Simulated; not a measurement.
## Run report: CH₂AlN, geometry relaxation

The run: geometry relaxation of CH₂AlN. Method and program: RKS PBE0-D4/def2-TZVP.

Figures and captions count atoms from 1; the log counts them from 0 in places.

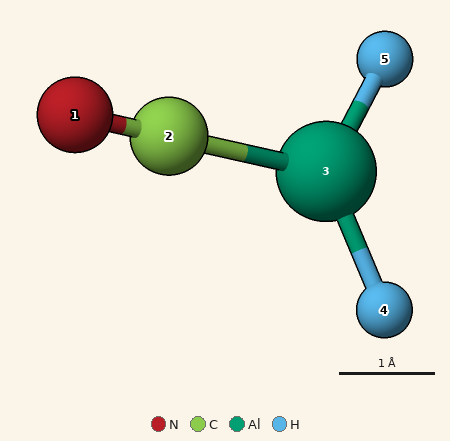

*The starting structure (ball-and-stick view, seen at a tilt; atoms are numbered from 1 in the order of the input). Sticks mark near contacts.*

**Results in brief**

```csv
quantity,value
outcome,converged
total energy,−9150.5745 eV
mean-field energy,−9150.5176 eV
largest force (length of the vector) at the end,under 0.001 eV/Å
hardware,"1 thread of Arm Neoverse V2, 112 GiB of memory available, shared host"
wall time,19 s
peak memory,0.16 GiB
```

**Input file**
```yaml
crystal:
  periodic: [false, false, false]
  atoms:
    - { symbol: "N", position_ang: [1.401228, -1.366013, 1.407021] }
    - { symbol: C, position_ang: [0.715606, -0.699213, 0.722584] }
    - { symbol: Al, position_ang: [-0.410582, 0.393918, -0.436341] }
    - { symbol: H, position_ang: [-1.644228, -0.324462, -1.132534] }
    - { symbol: H, position_ang: [-0.012124, 1.92207, -0.602131] }
basis:
  gaussian: { orbitals: def2-TZVP }
hamiltonian:
  xc: pbe0
  dispersion: d4
output:
  forces: true
relax:
  f_tol: 0.003
  max_steps: 120
```

Launched with:
```bash
dft run input.yaml --threads 1 --pin off --max-ram 2560MiB --backend cpu --events-out ev --progress --plain --runs-dir out
```

**What the program printed**
```
The last accepted step is kept in [file] (removed where the run ends without a failure and the disk answers)
Engine: dft, aarch64-unknown-linux-gnu
Functional definition: PBE0
  parameter a = 0.25
  parameter kappa = 0.804
  parameter beta = 0.06672455060314922
  exchange = (1 - a)*pbe_x(kappa = kappa, mu = beta*pi^2/3) + a*exact_x
  correlation = pbe_c(beta = beta)
702 factors; their error is unknown
mean field evaluation 1: about -9146.6641 eV, gradient 4.1e1 eV
mean field evaluation 2: about -9138.5476 eV, gradient 6.9e1 eV
mean field evaluation 4: about -9150.4280 eV, gradient 3.8e0 eV
mean field evaluation 8: about -9150.4849 eV, gradient 3.1e-2 eV
mean field -9150.48493916 eV, -336.2741190927 hartree, gradient 2.9e-5 eV, S^2 0.000000; 0 other end points of the search recorded, 0 dependent functions left out
the calculation of the forces begins
reference -9150.48496822 eV, -336.2741201605 hartree; 14, 14 occupied and 97, 97 virtual orbitals, 702 factors
relax step   1: F+E_penalty+E_count = -9150.54152080 eV  Δ(F+E_penalty+E_count) = +0.000e0 eV  max|allowed force component| = 1.457e0 eV/Å  Δτ_max = 0.0000 Å  (24 SCF iters, accepted)
these checks for a lower state are left out or cut short: starts, cluster_reference, orbital_swaps, neighbouring_geometries, increment
702 factors; their error is unknown
mean field evaluation 16: about -9150.4954 eV, gradient 1.0e-2 eV
mean field -9150.51731843 eV, -336.2753090091 hartree, gradient 1.8e-5 eV, S^2 0.000000; 0 other end points of the search recorded, 0 dependent functions left out
the calculation of the forces begins
reference -9150.51734742 eV, -336.2753100741 hartree; 14, 14 occupied and 97, 97 virtual orbitals, 702 factors
relax step   2: F+E_penalty+E_count = -9150.57418468 eV  Δ(F+E_penalty+E_count) = -3.266e-2 eV  max|allowed force component| = 1.052e-1 eV/Å  Δτ_max = 0.0281 Å  (29 SCF iters, accepted)
these checks for a lower state are left out or cut short: starts, cluster_reference, orbital_swaps, neighbouring_geometries, increment
702 factors; their error is unknown
mean field -9150.51755107 eV, -336.2753175583 hartree, gradient 1.9e-5 eV, S^2 0.000000; 0 other end points of the search recorded, 0 dependent functions left out
the calculation of the forces begins
reference -9150.51758005 eV, -336.2753186234 hartree; 14, 14 occupied and 97, 97 virtual orbitals, 702 factors
relax step   3: F+E_penalty+E_count = -9150.57444575 eV  Δ(F+E_penalty+E_count) = -2.611e-4 eV  max|allowed force component| = 2.637e-2 eV/Å  Δτ_max = 0.0026 Å  (30 SCF iters, accepted)
these checks for a lower state are left out or cut short: starts, cluster_reference, orbital_swaps, neighbouring_geometries, increment
702 factors; their error is unknown
mean field evaluation 32: about -9150.5176 eV, gradient 3.4e-5 eV
mean field -9150.51757149 eV, -336.2753183088 hartree, gradient 1.9e-5 eV, S^2 0.000000; 0 other end points of the search recorded, 0 dependent functions left out
the calculation of the forces begins
reference -9150.51760047 eV, -336.2753193738 hartree; 14, 14 occupied and 97, 97 virtual orbitals, 702 factors
relax step   4: F+E_penalty+E_count = -9150.57447873 eV  Δ(F+E_penalty+E_count) = -3.297e-5 eV  max|allowed force component| = 7.149e-3 eV/Å  Δτ_max = 0.0013 Å  (31 SCF iters, accepted)
these checks for a lower state are left out or cut short: starts, cluster_reference, orbital_swaps, neighbouring_geometries, increment
702 factors; their error is unknown
mean field -9150.51758301 eV, -336.2753187319 hartree, gradient 1.0e-5 eV, S^2 0.000000; 0 other end points of the search recorded, 0 dependent functions left out
the calculation of the forces begins
reference -9150.51761199 eV, -336.2753197970 hartree; 14, 14 occupied and 97, 97 virtual orbitals, 702 factors
relax step   5: F+E_penalty+E_count = -9150.57449183 eV  Δ(F+E_penalty+E_count) = -1.311e-5 eV  max|allowed force component| = 9.087e-3 eV/Å  Δτ_max = 0.0011 Å  (23 SCF iters, accepted)
these checks for a lower state are left out or cut short: starts, cluster_reference, orbital_swaps, neighbouring_geometries, increment
702 factors; their error is unknown
mean field -9150.51760402 eV, -336.2753195041 hartree, gradient 1.9e-5 eV, S^2 0.000000; 0 other end points of the search recorded, 0 dependent functions left out
the calculation of the forces begins
reference -9150.51763300 eV, -336.2753205692 hartree; 14, 14 occupied and 97, 97 virtual orbitals, 702 factors
relax step   6: F+E_penalty+E_count = -9150.57451322 eV  Δ(F+E_penalty+E_count) = -2.139e-5 eV  max|allowed force component| = 7.974e-3 eV/Å  Δτ_max = 0.0032 Å  (29 SCF iters, accepted)
these checks for a lower state are left out or cut short: starts, cluster_reference, orbital_swaps, neighbouring_geometries, increment
702 factors; their error is unknown
mean field -9150.51760991 eV, -336.2753197205 hartree, gradient 1.5e-5 eV, S^2 0.000000; 0 other end points of the search recorded, 0 dependent functions left out
the calculation of the forces begins
reference -9150.51763889 eV, -336.2753207856 hartree; 14, 14 occupied and 97, 97 virtual orbitals, 702 factors
relax step   7: F+E_penalty+E_count = -9150.57451552 eV  Δ(F+E_penalty+E_count) = -2.299e-6 eV  max|allowed force component| = 2.108e-4 eV/Å  Δτ_max = 0.0007 Å  (20 SCF iters, accepted)
702 factors; their error is unknown
mean field evaluation 64: about -9150.5176 eV, gradient 2.9e-2 eV
```

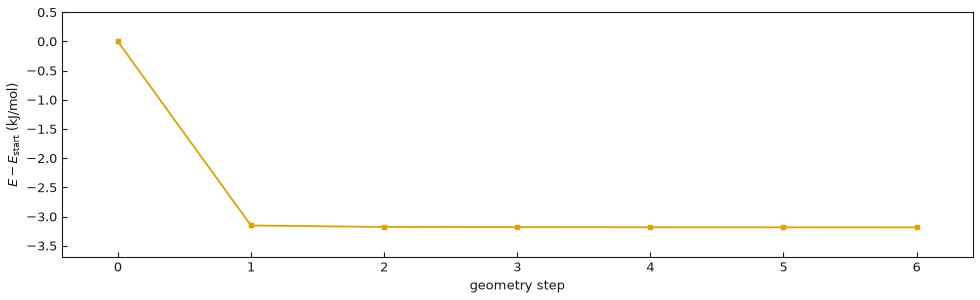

*Progress of the relaxation, step by step (the first geometry is step 0 here and step 1 in the log).*

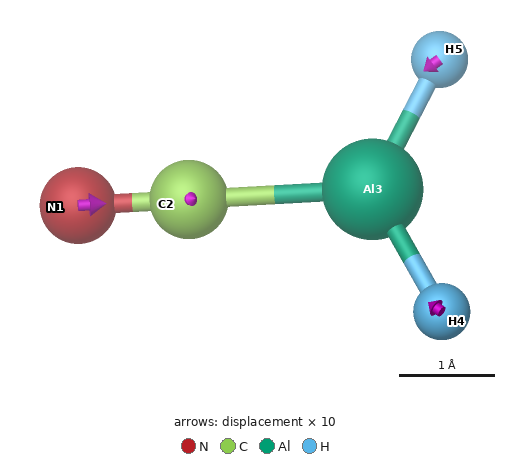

*The starting structure with the displacements as pink arrows, magnified 10 times (ball-and-stick view, seen at a tilt). The two geometries are laid on each other by the best rigid fit.*

The largest move after the best rigid fit is that of N1, 0.030 Å. Largest moves by element: N 0.030 Å, H 0.021 Å, C 0.011 Å, Al 0.006 Å. Distances before and after: N1–C2 1.176 → 1.154 Å, Al3–H4 1.588 → 1.572 Å, C2–Al3 1.951 → 1.938 Å. After 6 geometry steps the energy has fallen by 3.18 kJ/mol. Largest force component: 1.5 eV/Å at the start, 0.00021 eV/Å at the end. (Atoms are counted from 1 in the order of the input.)

```
mean field -9150.51760991 eV, -336.2753197205 hartree, gradient 1.5e-5 eV, S^2 0.000000; 1 other end points of the search recorded, 0 dependent functions left out
the calculation of the forces begins
reference -9150.51763889 eV, -336.2753207856 hartree; 14, 14 occupied and 97, 97 virtual orbitals, 702 factors
Total energy: -9150.57454450 eV, -336.2774120283 hartree
Atom 0 at     1.382301    -1.345934     1.394301 Å, force     0.000089    -0.000169     0.000211 eV/Å
Atom 1 at     0.714274    -0.698011     0.711670 Å, force    -0.000010     0.000109    -0.000201 eV/Å
Atom 2 at    -0.407177     0.389911    -0.434642 Å, force    -0.000092     0.000095    -0.000009 eV/Å
Atom 3 at    -1.629789    -0.322798    -1.120212 Å, force     0.000020    -0.000017     0.000009 eV/Å
Atom 4 at    -0.009709     1.903132    -0.592518 Å, force    -0.000006    -0.000019    -0.000010 eV/Å
Dipole moment:    -0.408573     0.396309    -0.417569 e Å
```

**Trajectory as extended XYZ (Å, eV, eV/Å), 7 frames, from step=1 to step=7**
```
5
Properties=species:S:1:pos:R:3:forces:R:3 step=1 energy=-9150.54152
N     1.4012   -1.3660    1.4070   -1.4573   1.4189  -1.4440
C     0.7156   -0.6992    0.7226    1.3383  -1.3041   1.3153
Al   -0.4106    0.3939   -0.4363   -0.0120   0.0067  -0.0058
H    -1.6442   -0.3245   -1.1325    0.1754   0.0894   0.1034
H    -0.0121    1.9221   -0.6021   -0.0445  -0.2109   0.0311
5
Properties=species:S:1:pos:R:3:forces:R:3 step=2 energy=-9150.57418
N     1.3847   -1.3498    1.3911    0.0465  -0.0439   0.0567
C     0.7128   -0.6967    0.7185   -0.0876   0.0834  -0.1052
Al   -0.4088    0.3921   -0.4350    0.0316  -0.0310   0.0390
H    -1.6302   -0.3255   -1.1215    0.0188   0.0152   0.0093
H    -0.0086    1.9061   -0.5945   -0.0093  -0.0237   0.0002
5
Properties=species:S:1:pos:R:3:forces:R:3 step=3 energy=-9150.57445
N     1.3840   -1.3488    1.3910    0.0001   0.0010   0.0091
C     0.7121   -0.6960    0.7168   -0.0117   0.0100  -0.0264
Al   -0.4079    0.3911   -0.4341    0.0126  -0.0119   0.0178
H    -1.6286   -0.3238   -1.1207   -0.0006   0.0005  -0.0004
H    -0.0097    1.9038   -0.5944   -0.0003   0.0005  -0.0002
5
Properties=species:S:1:pos:R:3:forces:R:3 step=4 energy=-9150.57448
N     1.3834   -1.3479    1.3912   -0.0038   0.0045   0.0038
C     0.7121   -0.6960    0.7156    0.0063  -0.0071  -0.0058
Al   -0.4074    0.3905   -0.4338   -0.0016   0.0017   0.0029
H    -1.6285   -0.3236   -1.1204   -0.0013  -0.0004  -0.0007
H    -0.0096    1.9033   -0.5939    0.0003   0.0014  -0.0001
5
Properties=species:S:1:pos:R:3:forces:R:3 step=5 energy=-9150.57449
N     1.3831   -1.3474    1.3918   -0.0039   0.0043   0.0020
C     0.7125   -0.6964    0.7147    0.0088  -0.0091  -0.0006
Al   -0.4073    0.3902   -0.4338   -0.0046   0.0046  -0.0015
H    -1.6288   -0.3233   -1.1204   -0.0008  -0.0006  -0.0002
H    -0.0097    1.9032   -0.5936    0.0005   0.0008   0.0003
5
Properties=species:S:1:pos:R:3:forces:R:3 step=6 energy=-9150.57451
N     1.3824   -1.3459    1.3938   -0.0036   0.0031  -0.0024
C     0.7137   -0.6977    0.7120    0.0080  -0.0071   0.0060
Al   -0.4071    0.3899   -0.4345   -0.0042   0.0037  -0.0030
H    -1.6296   -0.3230   -1.1202    0.0000   0.0002  -0.0003
H    -0.0095    1.9030   -0.5925   -0.0001   0.0000  -0.0003
5
Properties=species:S:1:pos:R:3:forces:R:3 step=7 energy=-9150.57452
N     1.3823   -1.3459    1.3943    0.0001  -0.0002   0.0002
C     0.7143   -0.6980    0.7117    0.0000   0.0001  -0.0002
Al   -0.4072    0.3899   -0.4346   -0.0001   0.0001   0.0000
H    -1.6298   -0.3228   -1.1202    0.0000   0.0000   0.0000
H    -0.0097    1.9031   -0.5925    0.0000   0.0000   0.0000
```
